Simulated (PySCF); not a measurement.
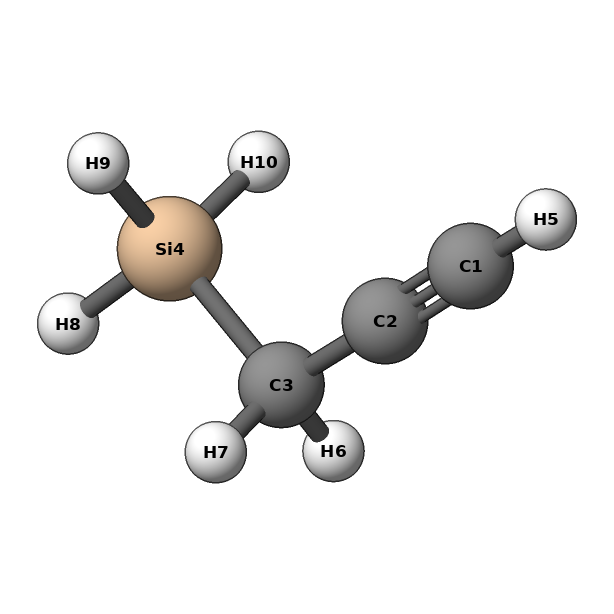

The questions are on ESP-fitted charges. Computed geometry: GFN2-xTB optimisation. No frequency run is at hand to confirm it as a minimum. Method: PBE0/pcSseg-1, gas phase (PySCF 2.14.0).

> Which atom carries the highest charge (most positive or least negative)?

Si4 (0.46 e).

> And the lowest?

C1 (−0.53 e).

Give the ESP-fitted charges atom by atom.

```tsv
atom	value (e)
C1	−0.53
C2	0.10
C3	−0.29
Si4	0.46
H5	0.33
H6	0.13
H7	0.13
H8	−0.13
H9	−0.10
H10	−0.10
```

The geometry is semi-empirical. Around Si such bond lengths and angles can be off by a tenth of an ångström or more and by several degrees, and values that hang on the shape move with them.

Run time: the PBE0/pcSseg-1 NMR shielding run behind this (10 atoms in its input) took 24 s (wall time) on one thread (processor not recorded).
